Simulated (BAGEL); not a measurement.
**PBE0/6-31G(d) (density fitting with cc-pvqz-jkfit, spherical functions) run of CH7BSi2 (SMILES CB1[SiH2][SiH2]1)**

Aim: the energy change on altering one bond length of CH7BSi2 at PBE0/6-31G* (density fitting with cc-pvqz-jkfit, spherical functions), from 2 runs. 

Program for the calculation: BAGEL 1.2.2.

1 further run of the same task is left out (set aside as unsound or not needed).

### 1 Starting point

CH7BSi2: 11 atoms, total charge 0, spin state singlet. As SMILES, `CB1[SiH2][SiH2]1`. The shape is that of a PBE0-D4/def2-TZVP optimisation.

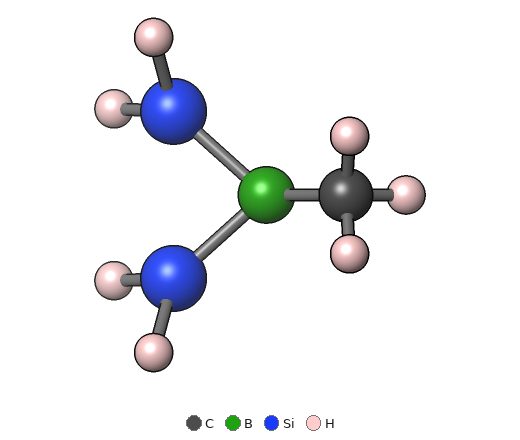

Viewed from a chosen angle; carbon dark grey, boron green, silicon blue, hydrogen pink.

### 2 A single-point energy at PBE0/6-31G(d) (density fitting with cc-pvqz-jkfit, spherical functions)

Input file calc.json:

```json
{ "bagel" : [

{
  "title" : "molecule",
  "basis" : "6-31gs.json",
  "df_basis" : "cc-pvqz-jkfit",
  "angstrom" : true,
  "geometry" : [
    { "atom" : "C", "xyz" : [      -0.263900,       1.793500,       0.099500 ] },
    { "atom" : "B", "xyz" : [      -0.450600,       0.243000,      -0.016600 ] },
    { "atom" : "Si", "xyz" : [       0.018800,      -1.148600,       1.199400 ] },
    { "atom" : "Si", "xyz" : [       0.210300,      -0.982900,      -1.318800 ] },
    { "atom" : "H", "xyz" : [       0.165600,       2.121800,       1.048800 ] },
    { "atom" : "H", "xyz" : [      -1.271300,       2.229100,       0.051100 ] },
    { "atom" : "H", "xyz" : [       0.301000,       2.238000,      -0.723000 ] },
    { "atom" : "H", "xyz" : [      -0.479200,      -2.541300,       1.107000 ] },
    { "atom" : "H", "xyz" : [       0.876900,      -0.975400,       2.403900 ] },
    { "atom" : "H", "xyz" : [       1.239000,      -0.662800,      -2.346600 ] },
    { "atom" : "H", "xyz" : [      -0.281200,      -2.371200,      -1.484200 ] }
  ]
},

{ "title" : "ks", "xc_func" : "pbe0", "charge" : 0 },

{ "title" : "print", "file" : "orbitals.molden", "orbitals" : true }

]}
```

The basis set 6-31G* is read from a file made from the Basis Set Exchange's data (not shown).

Launch:

```sh
$ BAGEL_NUM_THREADS=1 BAGEL calc.json > calc.out
```

The program printed:

```text
* using 1 threads per process

  ===============================================================
  ===============================================================

  *** Geometry ***

  { "atom" : "C", "xyz" : [     -0.498699,      3.389224,      0.188028 ] },
  { "atom" : "B", "xyz" : [     -0.851511,      0.459203,     -0.031369 ] },
  { "atom" : "Si", "xyz" : [      0.035527,     -2.170539,      2.266538 ] },
  { "atom" : "Si", "xyz" : [      0.397409,     -1.857412,     -2.492171 ] },
  { "atom" : "H", "xyz" : [      0.312939,      4.009621,      1.981945 ] },
  { "atom" : "H", "xyz" : [     -2.402409,      4.212389,      0.096565 ] },
  { "atom" : "H", "xyz" : [      0.568808,      4.229207,     -1.366272 ] },
  { "atom" : "H", "xyz" : [     -0.905557,     -4.802361,      2.091927 ] },
  { "atom" : "H", "xyz" : [      1.657101,     -1.843239,      4.542713 ] },
  { "atom" : "H", "xyz" : [      2.341371,     -1.252510,     -4.434431 ] },
  { "atom" : "H", "xyz" : [     -0.531391,     -4.480919,     -2.804732 ] },

  Number of auxiliary basis functions:      865

  Since a DF basis is specified, we compute 2- and 3-index integrals:
    o Being stored without compression. Storage requirement is 0.042 GB

  Number of basis functions:       78
  Number of electrons      :       46

    * METHOD: MOLECULE                             0.64

  *** Kohn-Sham DFT ***

    * Removing 20529 points whose weight is below 1.00e-10
    * Grid points: 143437

  === Nuclear Repulsion ===
   181.4764284282

       - DIIS with orbital gradients will be used.

  === KS iteration (pbe0 / 6-31gs.json) ===
      0       -609.50576697          0.14476039           0.53
      1       -590.25177370          0.14203521           0.43
      2       -617.58736351          0.11086652           0.43
      3       -636.81466167          0.09994559           0.48
      4       -642.93358092          0.05641517           0.42
      5       -645.50402074          0.02072264           0.42
      6       -645.67443765          0.00748458           0.41
      7       -645.69659142          0.00455421           0.42
      8       -645.70573295          0.00133755           0.42
      9       -645.70668837          0.00015033           0.43
     10       -645.70670293          0.00004627           0.42
     11       -645.70670432          0.00001064           0.42
     12       -645.70670438          0.00000436           0.42
     13       -645.70670439          0.00000250           0.42
     14       -645.70670439          0.00000080           0.43
     15       -645.70670439          0.00000061           0.42
     16       -645.70670439          0.00000012           0.42
     17       -645.70670439          0.00000004           0.42
     18       -645.70670439          0.00000001           0.43
    * SCF iteration converged.

    * Permanent dipole moment:
           (   -0.008474,    -0.122045,    -0.008236) a.u.

    * METHOD: KS                                   8.81

    * METHOD: PRINT                                0.01

  ===============================================================
```

It took 9.9 s on 1 thread of Intel Xeon 6975P-C (Granite Rapids), shared host; peak memory 0.55 GiB.

### 3 The distorted shape, same level

Input file input.json:

```json
{ "bagel": [

{
  "title": "molecule",
  "basis": "6-31gs.json",
  "df_basis": "cc-pvqz-jkfit",
  "angstrom": true,
  "geometry": [
    { "atom": "C", "xyz": [   -0.950368,    1.654942,   -0.864084 ] },
    { "atom": "B", "xyz": [   -1.137068,    0.104442,   -0.980184 ] },
    { "atom": "Si", "xyz": [   -0.667668,   -1.287158,    0.235816 ] },
    { "atom": "Si", "xyz": [   -0.476168,   -1.121458,   -2.282384 ] },
    { "atom": "H", "xyz": [   -0.520868,    1.983242,    0.085216 ] },
    { "atom": "H", "xyz": [   -1.957768,    2.090542,   -0.912484 ] },
    { "atom": "H", "xyz": [   -0.385468,    2.099442,   -1.686584 ] },
    { "atom": "H", "xyz": [   -1.165668,   -2.679858,    0.143416 ] },
    { "atom": "H", "xyz": [    0.876900,   -0.975400,    2.403900 ] },
    { "atom": "H", "xyz": [    0.552532,   -0.801358,   -3.310184 ] },
    { "atom": "H", "xyz": [   -0.967668,   -2.509758,   -2.447784 ] }
  ]
},
{ "title": "ks", "xc_func": "pbe0" },
{ "title": "print", "file": "orbitals.molden", "orbitals": true }

]}
```

The basis set 6-31G* is read from a file made from the Basis Set Exchange's data (not shown).

Launch:

```sh
$ BAGEL_NUM_THREADS=1 BAGEL input.json > input.out
```

The program printed:

```text
* using 1 threads per process

  ===============================================================
  ===============================================================

  *** Geometry ***

  { "atom" : "C", "xyz" : [     -1.795935,      3.127387,     -1.632882 ] },
  { "atom" : "B", "xyz" : [     -2.148747,      0.197367,     -1.852279 ] },
  { "atom" : "Si", "xyz" : [     -1.261710,     -2.432376,      0.445628 ] },
  { "atom" : "Si", "xyz" : [     -0.899827,     -2.119248,     -4.313081 ] },
  { "atom" : "H", "xyz" : [     -0.984298,      3.747784,      0.161035 ] },
  { "atom" : "H", "xyz" : [     -3.699645,      3.950552,     -1.724345 ] },
  { "atom" : "H", "xyz" : [     -0.728429,      3.967370,     -3.187182 ] },
  { "atom" : "H", "xyz" : [     -2.202793,     -5.064198,      0.271017 ] },
  { "atom" : "H", "xyz" : [      1.657101,     -1.843239,      4.542713 ] },
  { "atom" : "H", "xyz" : [      1.044134,     -1.514347,     -6.255341 ] },
  { "atom" : "H", "xyz" : [     -1.828628,     -4.742755,     -4.625641 ] },

  Number of auxiliary basis functions:      865

  Since a DF basis is specified, we compute 2- and 3-index integrals:
    o Being stored without compression. Storage requirement is 0.042 GB

  Number of basis functions:       78
  Number of electrons      :       46

    * METHOD: MOLECULE                             0.64

  *** Kohn-Sham DFT ***

    * Removing 19801 points whose weight is below 1.00e-10
    * Grid points: 144165

  === Nuclear Repulsion ===
   178.2844660444

       - DIIS with orbital gradients will be used.

  === KS iteration (pbe0 / 6-31gs.json) ===
      0       -609.25505158          0.14334757           0.60
      1       -598.24783811          0.13880400           0.44
      2       -616.07687500          0.11055344           0.48
      3       -638.90820548          0.09063895           0.44
      4       -644.80336097          0.03276079           0.43
      5       -645.34186341          0.02135226           0.44
      6       -645.55676975          0.00681075           0.44
      7       -645.57951595          0.00465714           0.44
      8       -645.58980303          0.00143043           0.43
      9       -645.59164443          0.00050242           0.44
     10       -645.59182593          0.00019535           0.44
     11       -645.59185322          0.00002931           0.43
     12       -645.59185384          0.00001063           0.43
     13       -645.59185392          0.00000384           0.43
     14       -645.59185393          0.00000221           0.43
     15       -645.59185393          0.00000095           0.43
     16       -645.59185393          0.00000072           0.44
     17       -645.59185393          0.00000019           0.44
     18       -645.59185393          0.00000010           0.43
     19       -645.59185393          0.00000002           0.43
     20       -645.59185393          0.00000002           0.44
     21       -645.59185393          0.00000001           0.44
    * SCF iteration converged.

    * Permanent dipole moment:
           (    0.346240,    -0.115925,     0.774490) a.u.

    * METHOD: KS                                  10.46

    * METHOD: PRINT                                0.01

  ===============================================================
```

It took 11 s on 1 thread of Intel Xeon 6975P-C (Granite Rapids), shared host; peak memory 0.56 GiB.

### 4 What came out

At PBE0/6-31G* (density fitting with cc-pvqz-jkfit, spherical functions):

| quantity | value |
| --- | --- |
| first shape: total energy | -645.70670 Eh |
| first shape: dipole moment | 0.31 D |
| first shape: HOMO energy | -6.43 eV |
| first shape: LUMO energy | -1.36 eV |
| first shape: HOMO–LUMO gap | 5.07 eV |
| distorted shape: total energy | -645.59185 Eh |
| distorted shape: dipole moment | 2.18 D |
| distorted shape: HOMO energy | -6.60 eV |
| distorted shape: LUMO energy | -2.94 eV |
| distorted shape: HOMO–LUMO gap | 3.66 eV |
| energy change with the Si3–H9 bond stretched from 1.489 to 2.680 Å | 3.125 eV |

What this shows: One bond (distorted shape) is far stretched, which a spin-restricted single reference describes badly; a broken-symmetry solution may lie lower. With the Si3–H9 bond stretched from 1.489 to 2.680 Å the energy rises by 3.13 eV (72 kcal/mol). The first shape isn't relaxed at this level, so the change isn't measured from a minimum. A restricted reference can't describe the breaking bond well at this length.
